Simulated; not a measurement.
Run report: Si5H12O4, molecular dynamics (part 1 of 5)

Si5H12O4, computed with RHF/STO-3G.

It belongs to a series of runs on one base structure; here: dynamics from the last frame of an earlier run.

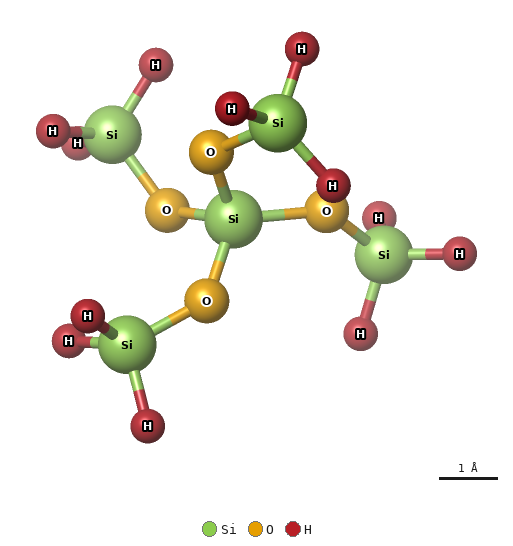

**Figure 1.** The input geometry (ball-and-stick view, seen at a tilt). Bond lengths as drawn: H–Si 1.40 to 1.54 Å and O–Si 1.61 to 1.73 Å.

The input
```yaml
crystal:
  periodic: [false, false, false]
  atoms:
    - { symbol: Si, position_ang: [-0.721182, -0.500678, 0.145585] }
    - { symbol: O, position_ang: [-0.667118, -0.926876, 1.760718] }
    - { symbol: Si, position_ang: [-0.838894, 0.262129, 3.000863] }
    - { symbol: H, position_ang: [-2.166302, 0.056135, 3.494459] }
    - { symbol: H, position_ang: [0.106465, -0.161604, 4.145367] }
    - { symbol: H, position_ang: [-0.661288, 1.447084, 2.156097] }
    - { symbol: O, position_ang: [0.799446, -0.245446, -0.320297] }
    - { symbol: Si, position_ang: [2.116988, -1.123755, -0.599106] }
    - { symbol: H, position_ang: [1.93855, -2.335887, -1.337727] }
    - { symbol: H, position_ang: [3.10264, -0.216005, -1.262128] }
    - { symbol: H, position_ang: [2.744573, -1.589553, 0.568318] }
    - { symbol: O, position_ang: [-1.776437, 0.780659, -0.032156] }
    - { symbol: Si, position_ang: [-2.302721, 1.646877, -1.29198] }
    - { symbol: H, position_ang: [-3.431284, 0.994419, -1.839183] }
    - { symbol: H, position_ang: [-2.579215, 2.976421, -0.833875] }
    - { symbol: H, position_ang: [-1.26775, 1.731784, -2.283518] }
    - { symbol: O, position_ang: [-1.017272, -1.924602, -0.693763] }
    - { symbol: Si, position_ang: [-1.584956, -3.291824, -0.000337] }
    - { symbol: H, position_ang: [-0.603075, -3.958959, 0.755687] }
    - { symbol: H, position_ang: [-2.668716, -3.005155, 0.892099] }
    - { symbol: H, position_ang: [-1.989194, -4.149912, -1.110827] }
basis:
  gaussian: { orbitals: STO-3G }
hamiltonian:
  xc: hf
md:
  timestep: 0.5
  n_steps: 100
  ensemble: nve_milne
  temperature: 1000.0
  initial_velocities: maxwell_boltzmann
  seed: 761459
  masses: [{ species: H, mass: 10.0 }]
```

Machine: 1 thread of Intel Xeon (Sapphire Rapids), 32 GiB of memory available, shared host.

Launched with:
```bash
dft run input.yaml --threads 1 --pin off --max-ram 2048MiB --backend cpu --events-out ev --progress --plain --runs-dir out
```

Output
```
Engine: dft, x86_64-unknown-linux-gnu
Functional definition: HF
  exchange = exact_x
  correlation = 0
1063 factors; integrals over basis functions are off by at most 9.1e-6 eV
mean field evaluation 1: about -47085.9143 eV, gradient 3.8e1 eV
mean field evaluation 2: about -47086.0713 eV, gradient 3.8e1 eV
mean field evaluation 4: about -47091.1356 eV, gradient 1.7e0 eV
mean field evaluation 8: about -47091.1513 eV, gradient 2.6e-2 eV
mean field -47091.15131838 eV, -1730.5678914216 hartree, gradient 5.8e-5 eV, S^2 0.000000; 0 other end points of the search recorded, 0 dependent functions left out
the calculation of the forces begins
reference -47091.15131838 eV, -1730.5678914216 hartree; 57, 57 occupied and 20, 20 virtual orbitals, 1063 factors
md step     0: t =     0.00 fs  T =  1000.0 K  F+E_penalty+E_count = -47091.15131838 eV  E_kin = 2.455940 eV  conserved = -47088.69537840 eV  (30 SCF iters)
these checks for a lower state are left out or cut short: starts, cluster_reference, orbital_swaps, neighbouring_geometries, increment
1063 factors; integrals over basis functions are off by at most 9.1e-6 eV
mean field -47091.10951161 eV, -1730.5663550511 hartree, gradient 7.7e-6 eV, S^2 0.000000; 0 other end points of the search recorded, 0 dependent functions left out
the calculation of the forces begins
reference -47091.10951161 eV, -1730.5663550511 hartree; 57, 57 occupied and 20, 20 virtual orbitals, 1063 factors
md step     1: t =     0.50 fs  T =   983.0 K  F+E_penalty+E_count = -47091.10951161 eV  E_kin = 2.414203 eV  conserved = -47088.69530874 eV  (26 SCF iters)
[... from here on the SCF iterations and repeated set-up lines of each step are left out, up to the last step ...]
md step     2: t =     1.00 fs  T =   964.8 K  F+E_penalty+E_count = -47091.06473820 eV  E_kin = 2.369395 eV  conserved = -47088.69534367 eV  (26 SCF iters)
md step     3: t =     1.50 fs  T =   945.8 K  F+E_penalty+E_count = -47091.01811044 eV  E_kin = 2.322762 eV  conserved = -47088.69534869 eV  (26 SCF iters)
md step     4: t =     2.00 fs  T =   926.5 K  F+E_penalty+E_count = -47090.97080501 eV  E_kin = 2.275461 eV  conserved = -47088.69534450 eV  (26 SCF iters)
md step     5: t =     2.50 fs  T =   907.5 K  F+E_penalty+E_count = -47090.92398736 eV  E_kin = 2.228643 eV  conserved = -47088.69534424 eV  (26 SCF iters)
md step     6: t =     3.00 fs  T =   889.0 K  F+E_penalty+E_count = -47090.87878437 eV  E_kin = 2.183435 eV  conserved = -47088.69534955 eV  (25 SCF iters)
md step     7: t =     3.50 fs  T =   871.7 K  F+E_penalty+E_count = -47090.83626140 eV  E_kin = 2.140916 eV  conserved = -47088.69534538 eV  (26 SCF iters)
md step     8: t =     4.00 fs  T =   855.9 K  F+E_penalty+E_count = -47090.79739493 eV  E_kin = 2.102050 eV  conserved = -47088.69534464 eV  (26 SCF iters)
md step     9: t =     4.50 fs  T =   841.9 K  F+E_penalty+E_count = -47090.76304429 eV  E_kin = 2.067696 eV  conserved = -47088.69534871 eV  (26 SCF iters)
md step    10: t =     5.00 fs  T =   830.1 K  F+E_penalty+E_count = -47090.73392711 eV  E_kin = 2.038582 eV  conserved = -47088.69534557 eV  (26 SCF iters)
md step    11: t =     5.50 fs  T =   820.6 K  F+E_penalty+E_count = -47090.71059014 eV  E_kin = 2.015245 eV  conserved = -47088.69534495 eV  (26 SCF iters)
md step    12: t =     6.00 fs  T =   813.6 K  F+E_penalty+E_count = -47090.69338855 eV  E_kin = 1.998040 eV  conserved = -47088.69534840 eV  (26 SCF iters)
md step    13: t =     6.50 fs  T =   809.1 K  F+E_penalty+E_count = -47090.68246257 eV  E_kin = 1.987117 eV  conserved = -47088.69534596 eV  (26 SCF iters)
md step    14: t =     7.00 fs  T =   807.2 K  F+E_penalty+E_count = -47090.67772732 eV  E_kin = 1.982382 eV  conserved = -47088.69534567 eV  (26 SCF iters)
md step    15: t =     7.50 fs  T =   807.6 K  F+E_penalty+E_count = -47090.67886781 eV  E_kin = 1.983520 eV  conserved = -47088.69534761 eV  (25 SCF iters)
md step    16: t =     8.00 fs  T =   810.3 K  F+E_penalty+E_count = -47090.68534405 eV  E_kin = 1.989998 eV  conserved = -47088.69534605 eV  (25 SCF iters)
md step    17: t =     8.50 fs  T =   814.8 K  F+E_penalty+E_count = -47090.69641246 eV  E_kin = 2.001067 eV  conserved = -47088.69534570 eV  (25 SCF iters)
md step    18: t =     9.00 fs  T =   820.8 K  F+E_penalty+E_count = -47090.71115799 eV  E_kin = 2.015811 eV  conserved = -47088.69534651 eV  (24 SCF iters)
md step    19: t =     9.50 fs  T =   827.9 K  F+E_penalty+E_count = -47090.72853244 eV  E_kin = 2.033186 eV  conserved = -47088.69534619 eV  (24 SCF iters)
md step    20: t =    10.00 fs  T =   835.6 K  F+E_penalty+E_count = -47090.74741352 eV  E_kin = 2.052067 eV  conserved = -47088.69534646 eV  (25 SCF iters)
md step    21: t =    10.50 fs  T =   843.4 K  F+E_penalty+E_count = -47090.76666187 eV  E_kin = 2.071316 eV  conserved = -47088.69534561 eV  (25 SCF iters)
md step    22: t =    11.00 fs  T =   850.9 K  F+E_penalty+E_count = -47090.78518213 eV  E_kin = 2.089836 eV  conserved = -47088.69534610 eV  (25 SCF iters)
md step    23: t =    11.50 fs  T =   857.8 K  F+E_penalty+E_count = -47090.80198735 eV  E_kin = 2.106641 eV  conserved = -47088.69534653 eV  (42 SCF iters)
md step    24: t =    12.00 fs  T =   863.6 K  F+E_penalty+E_count = -47090.81625338 eV  E_kin = 2.120908 eV  conserved = -47088.69534523 eV  (24 SCF iters)
md step    25: t =    12.50 fs  T =   868.1 K  F+E_penalty+E_count = -47090.82736134 eV  E_kin = 2.132014 eV  conserved = -47088.69534692 eV  (25 SCF iters)
md step    26: t =    13.00 fs  T =   871.2 K  F+E_penalty+E_count = -47090.83493769 eV  E_kin = 2.139589 eV  conserved = -47088.69534832 eV  (24 SCF iters)
md step    27: t =    13.50 fs  T =   872.8 K  F+E_penalty+E_count = -47090.83886684 eV  E_kin = 2.143521 eV  conserved = -47088.69534539 eV  (24 SCF iters)
md step    28: t =    14.00 fs  T =   873.0 K  F+E_penalty+E_count = -47090.83929683 eV  E_kin = 2.143949 eV  conserved = -47088.69534803 eV  (24 SCF iters)
md step    29: t =    14.50 fs  T =   871.9 K  F+E_penalty+E_count = -47090.83665471 eV  E_kin = 2.141274 eV  conserved = -47088.69538027 eV  (25 SCF iters)
md step    30: t =    15.00 fs  T =   869.8 K  F+E_penalty+E_count = -47090.83149288 eV  E_kin = 2.136117 eV  conserved = -47088.69537628 eV  (24 SCF iters)
md step    31: t =    15.50 fs  T =   867.0 K  F+E_penalty+E_count = -47090.82463283 eV  E_kin = 2.129253 eV  conserved = -47088.69537957 eV  (25 SCF iters)
md step    32: t =    16.00 fs  T =   863.9 K  F+E_penalty+E_count = -47090.81698902 eV  E_kin = 2.121608 eV  conserved = -47088.69538103 eV  (24 SCF iters)
md step    33: t =    16.50 fs  T =   860.8 K  F+E_penalty+E_count = -47090.80953746 eV  E_kin = 2.114161 eV  conserved = -47088.69537694 eV  (24 SCF iters)
md step    34: t =    17.00 fs  T =   858.3 K  F+E_penalty+E_count = -47090.80325767 eV  E_kin = 2.107877 eV  conserved = -47088.69538019 eV  (25 SCF iters)
md step    35: t =    17.50 fs  T =   856.6 K  F+E_penalty+E_count = -47090.79906706 eV  E_kin = 2.103686 eV  conserved = -47088.69538106 eV  (24 SCF iters)
md step    36: t =    18.00 fs  T =   856.0 K  F+E_penalty+E_count = -47090.79777493 eV  E_kin = 2.102387 eV  conserved = -47088.69538756 eV  (24 SCF iters)
md step    37: t =    18.50 fs  T =   856.9 K  F+E_penalty+E_count = -47090.79999288 eV  E_kin = 2.104603 eV  conserved = -47088.69538990 eV  (24 SCF iters)
md step    38: t =    19.00 fs  T =   859.5 K  F+E_penalty+E_count = -47090.80615444 eV  E_kin = 2.110763 eV  conserved = -47088.69539121 eV  (24 SCF iters)
md step    39: t =    19.50 fs  T =   863.6 K  F+E_penalty+E_count = -47090.81644792 eV  E_kin = 2.121060 eV  conserved = -47088.69538780 eV  (24 SCF iters)
md step    40: t =    20.00 fs  T =   869.5 K  F+E_penalty+E_count = -47090.83081474 eV  E_kin = 2.135424 eV  conserved = -47088.69539055 eV  (24 SCF iters)
md step    41: t =    20.50 fs  T =   876.9 K  F+E_penalty+E_count = -47090.84894526 eV  E_kin = 2.153554 eV  conserved = -47088.69539083 eV  (24 SCF iters)
md step    42: t =    21.00 fs  T =   885.6 K  F+E_penalty+E_count = -47090.87030098 eV  E_kin = 2.174912 eV  conserved = -47088.69538876 eV  (24 SCF iters)
md step    43: t =    21.50 fs  T =   895.3 K  F+E_penalty+E_count = -47090.89416030 eV  E_kin = 2.198746 eV  conserved = -47088.69541440 eV  (24 SCF iters)
md step    44: t =    22.00 fs  T =   905.6 K  F+E_penalty+E_count = -47090.91956801 eV  E_kin = 2.224154 eV  conserved = -47088.69541415 eV  (24 SCF iters)
md step    45: t =    22.50 fs  T =   916.2 K  F+E_penalty+E_count = -47090.94553436 eV  E_kin = 2.250122 eV  conserved = -47088.69541267 eV  (24 SCF iters)
md step    46: t =    23.00 fs  T =   926.6 K  F+E_penalty+E_count = -47090.97099730 eV  E_kin = 2.275584 eV  conserved = -47088.69541322 eV  (24 SCF iters)
md step    47: t =    23.50 fs  T =   936.3 K  F+E_penalty+E_count = -47090.99488365 eV  E_kin = 2.299501 eV  conserved = -47088.69538231 eV  (25 SCF iters)
md step    48: t =    24.00 fs  T =   945.0 K  F+E_penalty+E_count = -47091.01630288 eV  E_kin = 2.320922 eV  conserved = -47088.69538122 eV  (25 SCF iters)
md step    49: t =    24.50 fs  T =   952.4 K  F+E_penalty+E_count = -47091.03442337 eV  E_kin = 2.339041 eV  conserved = -47088.69538208 eV  (25 SCF iters)
md step    50: t =    25.00 fs  T =   958.2 K  F+E_penalty+E_count = -47091.04864879 eV  E_kin = 2.353266 eV  conserved = -47088.69538242 eV  (24 SCF iters)
md step    51: t =    25.50 fs  T =   962.3 K  F+E_penalty+E_count = -47091.05863293 eV  E_kin = 2.363250 eV  conserved = -47088.69538298 eV  (24 SCF iters)
md step    52: t =    26.00 fs  T =   964.6 K  F+E_penalty+E_count = -47091.06430206 eV  E_kin = 2.368919 eV  conserved = -47088.69538267 eV  (25 SCF iters)
md step    53: t =    26.50 fs  T =   965.2 K  F+E_penalty+E_count = -47091.06585404 eV  E_kin = 2.370471 eV  conserved = -47088.69538269 eV  (25 SCF iters)
md step    54: t =    27.00 fs  T =   964.3 K  F+E_penalty+E_count = -47091.06374087 eV  E_kin = 2.368357 eV  conserved = -47088.69538356 eV  (25 SCF iters)
md step    55: t =    27.50 fs  T =   962.3 K  F+E_penalty+E_count = -47091.05862861 eV  E_kin = 2.363247 eV  conserved = -47088.69538149 eV  (25 SCF iters)
md step    56: t =    28.00 fs  T =   959.3 K  F+E_penalty+E_count = -47091.05133095 eV  E_kin = 2.355950 eV  conserved = -47088.69538117 eV  (25 SCF iters)
md step    57: t =    28.50 fs  T =   955.8 K  F+E_penalty+E_count = -47091.04273619 eV  E_kin = 2.347351 eV  conserved = -47088.69538488 eV  (24 SCF iters)
md step    58: t =    29.00 fs  T =   952.1 K  F+E_penalty+E_count = -47091.03371688 eV  E_kin = 2.338334 eV  conserved = -47088.69538248 eV  (42 SCF iters)
md step    59: t =    29.50 fs  T =   948.6 K  F+E_penalty+E_count = -47091.02504908 eV  E_kin = 2.329667 eV  conserved = -47088.69538243 eV  (24 SCF iters)
md step    60: t =    30.00 fs  T =   945.4 K  F+E_penalty+E_count = -47091.01732908 eV  E_kin = 2.321943 eV  conserved = -47088.69538562 eV  (25 SCF iters)
md step    61: t =    30.50 fs  T =   942.8 K  F+E_penalty+E_count = -47091.01091338 eV  E_kin = 2.315531 eV  conserved = -47088.69538286 eV  (24 SCF iters)
md step    62: t =    31.00 fs  T =   940.8 K  F+E_penalty+E_count = -47091.00587864 eV  E_kin = 2.310496 eV  conserved = -47088.69538292 eV  (25 SCF iters)
md step    63: t =    31.50 fs  T =   939.2 K  F+E_penalty+E_count = -47091.00201548 eV  E_kin = 2.306629 eV  conserved = -47088.69538655 eV  (24 SCF iters)
md step    64: t =    32.00 fs  T =   937.9 K  F+E_penalty+E_count = -47090.99885609 eV  E_kin = 2.303473 eV  conserved = -47088.69538319 eV  (24 SCF iters)
md step    65: t =    32.50 fs  T =   936.6 K  F+E_penalty+E_count = -47090.99573298 eV  E_kin = 2.300351 eV  conserved = -47088.69538247 eV  (24 SCF iters)
md step    66: t =    33.00 fs  T =   935.1 K  F+E_penalty+E_count = -47090.99186997 eV  E_kin = 2.296484 eV  conserved = -47088.69538602 eV  (24 SCF iters)
md step    67: t =    33.50 fs  T =   932.9 K  F+E_penalty+E_count = -47090.98648938 eV  E_kin = 2.291107 eV  conserved = -47088.69538279 eV  (26 SCF iters)
md step    68: t =    34.00 fs  T =   929.8 K  F+E_penalty+E_count = -47090.97893139 eV  E_kin = 2.283550 eV  conserved = -47088.69538178 eV  (25 SCF iters)
md step    69: t =    34.50 fs  T =   925.7 K  F+E_penalty+E_count = -47090.96877096 eV  E_kin = 2.273385 eV  conserved = -47088.69538637 eV  (26 SCF iters)
md step    70: t =    35.00 fs  T =   920.4 K  F+E_penalty+E_count = -47090.95590152 eV  E_kin = 2.260517 eV  conserved = -47088.69538402 eV  (26 SCF iters)
md step    71: t =    35.50 fs  T =   914.2 K  F+E_penalty+E_count = -47090.94060318 eV  E_kin = 2.245219 eV  conserved = -47088.69538384 eV  (26 SCF iters)
md step    72: t =    36.00 fs  T =   907.3 K  F+E_penalty+E_count = -47090.92355614 eV  E_kin = 2.228169 eV  conserved = -47088.69538709 eV  (26 SCF iters)
md step    73: t =    36.50 fs  T =   900.0 K  F+E_penalty+E_count = -47090.90580290 eV  E_kin = 2.210418 eV  conserved = -47088.69538501 eV  (26 SCF iters)
md step    74: t =    37.00 fs  T =   893.1 K  F+E_penalty+E_count = -47090.88866832 eV  E_kin = 2.193283 eV  conserved = -47088.69538486 eV  (26 SCF iters)
md step    75: t =    37.50 fs  T =   886.9 K  F+E_penalty+E_count = -47090.87363065 eV  E_kin = 2.178245 eV  conserved = -47088.69538536 eV  (26 SCF iters)
md step    76: t =    38.00 fs  T =   882.3 K  F+E_penalty+E_count = -47090.86217130 eV  E_kin = 2.166787 eV  conserved = -47088.69538390 eV  (26 SCF iters)
md step    77: t =    38.50 fs  T =   879.6 K  F+E_penalty+E_count = -47090.85560272 eV  E_kin = 2.160219 eV  conserved = -47088.69538395 eV  (26 SCF iters)
md step    78: t =    39.00 fs  T =   879.3 K  F+E_penalty+E_count = -47090.85491920 eV  E_kin = 2.159534 eV  conserved = -47088.69538499 eV  (26 SCF iters)
md step    79: t =    39.50 fs  T =   881.7 K  F+E_penalty+E_count = -47090.86067201 eV  E_kin = 2.165287 eV  conserved = -47088.69538451 eV  (26 SCF iters)
md step    80: t =    40.00 fs  T =   886.6 K  F+E_penalty+E_count = -47090.87289585 eV  E_kin = 2.177512 eV  conserved = -47088.69538409 eV  (26 SCF iters)
md step    81: t =    40.50 fs  T =   894.0 K  F+E_penalty+E_count = -47090.89109195 eV  E_kin = 2.195708 eV  conserved = -47088.69538442 eV  (26 SCF iters)
md step    82: t =    41.00 fs  T =   903.5 K  F+E_penalty+E_count = -47090.91426525 eV  E_kin = 2.218881 eV  conserved = -47088.69538469 eV  (26 SCF iters)
md step    83: t =    41.50 fs  T =   914.4 K  F+E_penalty+E_count = -47090.94102121 eV  E_kin = 2.245638 eV  conserved = -47088.69538336 eV  (26 SCF iters)
md step    84: t =    42.00 fs  T =   926.0 K  F+E_penalty+E_count = -47090.96969684 eV  E_kin = 2.274315 eV  conserved = -47088.69538210 eV  (25 SCF iters)
md step    85: t =    42.50 fs  T =   937.8 K  F+E_penalty+E_count = -47090.99850365 eV  E_kin = 2.303121 eV  conserved = -47088.69538234 eV  (25 SCF iters)
md step    86: t =    43.00 fs  T =   948.8 K  F+E_penalty+E_count = -47091.02568487 eV  E_kin = 2.330303 eV  conserved = -47088.69538157 eV  (25 SCF iters)
md step    87: t =    43.50 fs  T =   958.6 K  F+E_penalty+E_count = -47091.04964361 eV  E_kin = 2.354265 eV  conserved = -47088.69537899 eV  (25 SCF iters)
md step    88: t =    44.00 fs  T =   966.5 K  F+E_penalty+E_count = -47091.06905396 eV  E_kin = 2.373672 eV  conserved = -47088.69538205 eV  (25 SCF iters)
md step    89: t =    44.50 fs  T =   972.1 K  F+E_penalty+E_count = -47091.08292058 eV  E_kin = 2.387539 eV  conserved = -47088.69538152 eV  (25 SCF iters)
md step    90: t =    45.00 fs  T =   975.3 K  F+E_penalty+E_count = -47091.09062210 eV  E_kin = 2.395243 eV  conserved = -47088.69537934 eV  (26 SCF iters)
md step    91: t =    45.50 fs  T =   975.8 K  F+E_penalty+E_count = -47091.09190252 eV  E_kin = 2.396521 eV  conserved = -47088.69538113 eV  (26 SCF iters)
md step    92: t =    46.00 fs  T =   973.7 K  F+E_penalty+E_count = -47091.08684053 eV  E_kin = 2.391460 eV  conserved = -47088.69538079 eV  (48 SCF iters)
md step    93: t =    46.50 fs  T =   969.2 K  F+E_penalty+E_count = -47091.07579521 eV  E_kin = 2.380417 eV  conserved = -47088.69537846 eV  (26 SCF iters)
md step    94: t =    47.00 fs  T =   962.5 K  F+E_penalty+E_count = -47091.05934138 eV  E_kin = 2.363961 eV  conserved = -47088.69537992 eV  (26 SCF iters)
md step    95: t =    47.50 fs  T =   953.9 K  F+E_penalty+E_count = -47091.03819785 eV  E_kin = 2.342819 eV  conserved = -47088.69537929 eV  (26 SCF iters)
md step    96: t =    48.00 fs  T =   943.7 K  F+E_penalty+E_count = -47091.01315575 eV  E_kin = 2.317778 eV  conserved = -47088.69537745 eV  (26 SCF iters)
md step    97: t =    48.50 fs  T =   932.3 K  F+E_penalty+E_count = -47090.98501756 eV  E_kin = 2.289638 eV  conserved = -47088.69537948 eV  (26 SCF iters)
md step    98: t =    49.00 fs  T =   919.9 K  F+E_penalty+E_count = -47090.95453437 eV  E_kin = 2.259166 eV  conserved = -47088.69536885 eV  (26 SCF iters)
md step    99: t =    49.50 fs  T =   906.8 K  F+E_penalty+E_count = -47090.92240919 eV  E_kin = 2.227042 eV  conserved = -47088.69536707 eV  (26 SCF iters)
these checks for a lower state are left out or cut short: starts, cluster_reference, orbital_swaps, neighbouring_geometries, increment
1064 factors; integrals over basis functions are off by at most 3.0e-5 eV
mean field -47090.88920923 eV, -1730.5582590880 hartree, gradient 1.9e-5 eV, S^2 0.000000; 0 other end points of the search recorded, 0 dependent functions left out
the calculation of the forces begins
reference -47090.88920923 eV, -1730.5582590880 hartree; 57, 57 occupied and 20, 20 virtual orbitals, 1064 factors
1064 factors; integrals over basis functions are off by at most 3.0e-5 eV
mean field evaluation 608: about -47090.8918 eV, gradient 9.2e-2 eV
mean field -47090.88920923 eV, -1730.5582590880 hartree, gradient 1.9e-5 eV, S^2 0.000000; 1 other end points of the search recorded, 0 dependent functions left out
the calculation of the forces begins
reference -47090.88920923 eV, -1730.5582590880 hartree; 57, 57 occupied and 20, 20 virtual orbitals, 1064 factors
md step   100: t =    50.00 fs  T =   893.3 K  F+E_penalty+E_count = -47090.88920923 eV  E_kin = 2.193842 eV  conserved = -47088.69536769 eV  (48 SCF iters)
```
